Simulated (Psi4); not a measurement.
Single-point calculation, with input and output: SiH2 (part 1 of 2)

- system: SiH2, SMILES [SiH2]
- method: DLPNO-CCSD(T)/def2-TZVP, RHF (Psi4 1.11)

The geometry comes from this level: PBE0-D4/def2-TZVP.

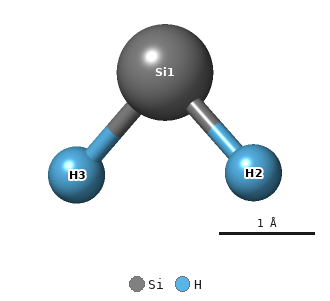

*The structure as given in the input (ball-and-stick view, seen at a tilt; atoms are numbered from 1 in the order of the input).*

Bond lengths as drawn: H–Si 1.53 Å.

### Summary

```csv
quantity,value
outcome,converged
total energy,−290.160193 hartree
SCF energy,−290.025827 hartree
MP2 energy,−290.128021 hartree
CCSD energy,−290.156714 hartree
correlation energy,−0.134366 hartree
(T) correction,−0.003479 hartree
basis functions,49
T1 diagnostic,0.014
HOMO of the SCF reference,−9.24 eV
LUMO of the SCF reference,0.15 eV
hardware,"1 thread of AMD EPYC (Zen 3), 24 GiB of memory available, shared host"
wall time,3.3 s
peak memory,0.21 GiB
```

### Input file (input.inp)
```
memory 1600 mb

molecule geom {
  0 1
  Si    -0.491200     0.468600    -0.213600
  H      0.840300     0.578600     0.522500
  H     -0.349100    -1.047200    -0.308900
  symmetry c1
}

set puream true
set scf_type df
set num_frozen_docc 5
set pno_convergence very_tight

energy_value, wavefunction = energy("dlpno-ccsd(t)/def2-TZVP", return_wfn=True)
```

Run as:
```bash
psi4 -n 1 input.inp input.out
```

### Output
```
Psi4 1.11 release

   => Loading Basis Set <=

    Name: DEF2-TZVP
    Role: ORBITAL
    Keyword: BASIS

         ---------------------------------------------------------
                                   SCF
                              RHF Reference
                        1 Threads,   1525 MiB Core
         ---------------------------------------------------------

  ==> Geometry <==

    Molecular point group: c1
    Full point group: Cs

    Geometry (in Angstrom), charge = 0, multiplicity = 1:

       Center              X                  Y                   Z               Mass
    ------------   -----------------  -----------------  -----------------  -----------------
         SI          -0.053788723294     0.047473989026    -0.000000000000    27.976926534650
         H            1.467596978103     0.158022655166     0.000000000000     1.007825032230
         H            0.025562163477    -1.475886630383    -0.000000000000     1.007825032230

  Running in c1 symmetry.

  Rotational constants: A =      7.86762  B =      7.04414  C =      3.71657 [cm^-1]
  Rotational constants: A = 235865.19038  B = 211177.93898  C = 111419.95372 [MHz]
  Nuclear repulsion =    9.956246036569164

  Charge       = 0
  Multiplicity = 1
  Electrons    = 16
  Nalpha       = 8
  Nbeta        = 8

  ==> Algorithm <==

  SCF Algorithm Type is DF.
  DIIS enabled.
  MOM disabled.
  Fractional occupation disabled.
  Guess Type is SAD.
  Energy threshold   = 1.00e-08
  Density threshold  = 1.00e-08
  Integral threshold = 1.00e-12

  ==> Primary Basis <==

  Basis Set: DEF2-TZVP
    Blend: DEF2-TZVP
    Number of shells: 21
    Number of basis functions: 49
    Number of Cartesian functions: 54
    Spherical Harmonics?: true
    Max angular momentum: 3

   => Loading Basis Set <=

    Name: (DEF2-TZVP AUX)
    Role: JKFIT
    Keyword: DF_BASIS_SCF

  ==> Integral Setup <==

  DFHelper Memory: AOs need 0.004 GiB; user supplied 1.118 GiB.
  SCF_SUBTYPE=INCORE selected. In-core MEM_DF algorithm will be used.
  Using in-core AOs.

  ==> MemDFJK: Density-Fitted J/K Matrices <==

    J tasked:                   Yes
    K tasked:                   Yes
    wK tasked:                   No
    Memory [MiB]:              1144
    Algorithm:                 Core
    Schwarz Cutoff:           1E-12
    Mask sparsity (%):       0.0000
    Fitting Condition:        1E-10

   => Auxiliary Basis Set <=

  Basis Set: (DEF2-TZVP AUX)
    Blend: DEF2-UNIVERSAL-JKFIT
    Number of shells: 50
    Number of basis functions: 164
    Number of Cartesian functions: 195
    Spherical Harmonics?: true
    Max angular momentum: 4

  Minimum eigenvalue in the overlap matrix is 1.2824573378E-02.
  Reciprocal condition number of the overlap matrix is 2.9233766883E-03.
    Using symmetric orthogonalization.

  ==> Pre-Iterations <==

  SCF Guess: Superposition of Atomic Densities via on-the-fly atomic UHF (no occupation information).

   -------------------------
    Irrep   Nso     Nmo
   -------------------------
     A         49      49
   -------------------------
    Total      49      49
   -------------------------

  ==> Iterations <==

                           Total Energy        Delta E     RMS |[F,P]|

   @DF-RHF iter SAD:  -289.44609825546610   -2.89446e+02   0.00000e+00
   @DF-RHF iter   1:  -290.01605075893161   -5.69953e-01   2.97781e-03 ADIIS/DIIS
   @DF-RHF iter   2:  -290.02471981283350   -8.66905e-03   7.89475e-04 ADIIS/DIIS
   @DF-RHF iter   3:  -290.02559172184601   -8.71909e-04   2.18962e-04 ADIIS/DIIS
   @DF-RHF iter   4:  -290.02582002145220   -2.28300e-04   3.79312e-05 DIIS
   @DF-RHF iter   5:  -290.02582721962943   -7.19818e-06   5.00033e-06 DIIS
   @DF-RHF iter   6:  -290.02582732398224   -1.04353e-07   9.74411e-07 DIIS
   @DF-RHF iter   7:  -290.02582732767877   -3.69653e-09   1.27940e-07 DIIS
   @DF-RHF iter   8:  -290.02582732775431   -7.55449e-11   2.37322e-08 DIIS
   @DF-RHF iter   9:  -290.02582732775693   -2.61480e-12   3.73319e-09 DIIS
  Energy and wave function converged.

  ==> Post-Iterations <==

    Orbital Energies [Eh]
    ---------------------

    Doubly Occupied:

       1A    -68.798310     2A     -6.145309     3A     -4.248099
       4A     -4.246761     5A     -4.246169     6A     -0.672780
       7A     -0.455953     8A     -0.339532

    Virtual:

       9A      0.005382    10A      0.132444    11A      0.171647
      12A      0.268989    13A      0.284909    14A      0.317077
      15A      0.332919    16A      0.343967    17A      0.348632
      18A      0.351259    19A      0.434000    20A      0.529798
      21A      0.624245    22A      0.679180    23A      1.145800
      24A      1.157933    25A      1.169359    26A      1.180221
      27A      1.191376    28A      1.194807    29A      1.210938
      30A      1.213940    31A      1.220396    32A      1.244466
      33A      1.353045    34A      1.371079    35A      1.453715
      36A      1.537149    37A      1.610183    38A      1.999935
      39A      2.115836    40A      2.160768    41A      2.286756
      42A      2.505673    43A      2.640251    44A      2.960504
      45A      3.004373    46A      6.571252    47A      6.665567
      48A      6.669285    49A     10.336919

    Final Occupation by Irrep:
              A
    DOCC [     8 ]
    NA   [     8 ]
    NB   [     8 ]

  @DF-RHF Final Energy:  -290.02582732775693

   => Energetics <=

    Nuclear Repulsion Energy =              9.9562460365691638
    One-Electron Energy =                -421.6583215587237419
    Two-Electron Energy =                 121.6762481943976582
    Total Energy =                       -290.0258273277569288

Computation Completed

Properties will be evaluated at   0.000000,   0.000000,   0.000000 [a0]

Properties computed using the SCF density matrix

 Multipole Moments:

 ------------------------------------------------------------------------------------
     Multipole            Electronic (a.u.)      Nuclear  (a.u.)        Total (a.u.)
 ------------------------------------------------------------------------------------

 L = 1.  Multiply by 2.5417464519 to convert [e a0] to [Debye]
 Dipole X            :         -1.3442491            1.3986185            0.0543694
 Dipole Y            :          1.1864675           -1.2344223           -0.0479548
 Dipole Z            :          0.0000000            0.0000000            0.0000000
 Magnitude           :                                                    0.0724961

 ------------------------------------------------------------------------------------

	total time  =          1 seconds =       0.02 minutes

  //>>>>>>>>>>>>>>>>>>>>>>>>>>>>>>>>>>>//
  //           DLPNO-CCSD(T)           //
  //<<<<<<<<<<<<<<<<<<<<<<<<<<<<<<<<<<<//

   => Loading Basis Set <=

    Name: (DEF2-TZVP AUX)
    Role: RIFIT
    Keyword: DF_BASIS_CC

   --------------------------------------------
                    DLPNO-CCSD
   --------------------------------------------

  DLPNO convergence set to VERY_TIGHT.

  Detailed DLPNO thresholds and cutoffs:
    T_CUT_PNO        = 1.0000e-08
    T_DIAG_SCALE     = 3.0000e-02
    T_CORE_SCALE     = 1.0000e-02
    T_CUT_TRACE      = 9.9900e-01
    T_CUT_ENERGY     = 9.9700e-01
    T_CUT_PAIRS      = 1.0000e-06
    T_CUT_PAIRS_MP2  = 1.0000e-07
    T_CUT_PRE        = 1.0000e-08
    T_CUT_DO_PRE     = 3.0000e-02
    T_CUT_MKN        = 1.0000e-04
    T_CUT_PNO_MP2    = 1.0000e-10
    T_CUT_TRACE_MP2  = 9.9990e-01
    T_CUT_ENERGY_MP2 = 9.9900e-01
    T_CUT_DO         = 5.0000e-03
    T_CUT_DO_IJ      = 1.0000e-05
    T_CUT_DO_UV      = 1.0000e-05
    T_CUT_CLMO       = 1.0000e-04
    T_CUT_CPAO       = 1.0000e-04
    S_CUT            = 1.0000e-08
    F_CUT            = 1.0000e-05
    INTS_TOL (AO)    = 1.0000e-10
    MIN_PNOS         =      5

  ==> Basis Set Information <==

   ----------------------------------------------
      NBF   NFRZC   NACT   NDOCC   NVIR   NAUX
   ----------------------------------------------
       49      5      3       8      41    143
   ----------------------------------------------

  ==> Boys Localizer <==

    Convergence =   1.000E-12
    Maxiter     =        1000

    Iteration                   Metric       Residual
    @Boys    0   2.8733498777626614E+00              -
    @Boys    1   1.1150475260446370E+01   2.880654E+00
    @Boys    2   1.1218609870295715E+01   6.110467E-03
    @Boys    3   1.1218682454294088E+01   6.469964E-06
    @Boys    4   1.1218682456161538E+01   1.664590E-10
    @Boys    5   1.1218682456170141E+01   7.668366E-13

    Boys Localizer converged.

  ==> Crude Prescreening (Determines Semicanonical-MP2 Pairs) <==

    T_CUT_MKN set to 1.000e-02
    T_CUT_DO  set to 1.000e-02

  ==> Forming Local MO Domains <==

    Auxiliary BFs per Local MO:
      Average =  133 AUX BFs (2 atoms)
      Min     =  128 AUX BFs (2 atoms)
      Max     =  143 AUX BFs (3 atoms)

    Projected AOs per Local MO:
      Average =   49 PAOs (3 atoms)
      Min     =   49 PAOs (3 atoms)
      Max     =   49 PAOs (3 atoms)

    Local MOs per Local MO:
      Average =    3 LMOs
      Min     =    3 LMOs
      Max     =    3 LMOs

    Screened 0 of 9 LMO pairs (0.00 %)
             0 pairs met overlap criteria
             3 pairs met energy criteria

    Screened LMO pair energy =  0.000000000000

  ==> Merging LMO Domains into LMO Pair Domains <==

    Auxiliary BFs per Local MO pair:
      Average =  139 AUX BFs (2 atoms)
      Min     =  128 AUX BFs (2 atoms)
      Max     =  143 AUX BFs (3 atoms)

    Local MOs per Local MO pair:
      Average =    3 LMOs
      Min     =    3 LMOs
      Max     =    3 LMOs

    Projected AOs per Local MO pair:
      Average =   49 PAOs (3 atoms)
      Min     =   49 PAOs (3 atoms)
      Max     =   49 PAOs (3 atoms)

  ==> Transforming 3-Index Integrals to LMO/PAO basis <==

  ==> Initial semi-canonical MP2 prescreening of pairs <==

  ==> Semi-Canonical MP2 Pair Prescreening <==

    Eliminated Pairs (SC-LMP2)         = 0
    Surviving Pairs                    = 9
    Surviving Pairs / Non-dipole Pairs = (100.00 %)
    Eliminated Pair dE                 = 0.000000000000

  ==> Refined Prescreening (Determines Strong and Weak Pairs) <==

    T_CUT_MKN reset to 1.000e-04
    T_CUT_DO  reset to 5.000e-03

  ==> Forming Local MO Domains <==

    Auxiliary BFs per Local MO:
      Average =  143 AUX BFs (3 atoms)
      Min     =  143 AUX BFs (3 atoms)
      Max     =  143 AUX BFs (3 atoms)

    Projected AOs per Local MO:
      Average =   49 PAOs (3 atoms)
      Min     =   49 PAOs (3 atoms)
      Max     =   49 PAOs (3 atoms)

    Local MOs per Local MO:
      Average =    3 LMOs
      Min     =    3 LMOs
      Max     =    3 LMOs

  ==> Merging LMO Domains into LMO Pair Domains <==
```
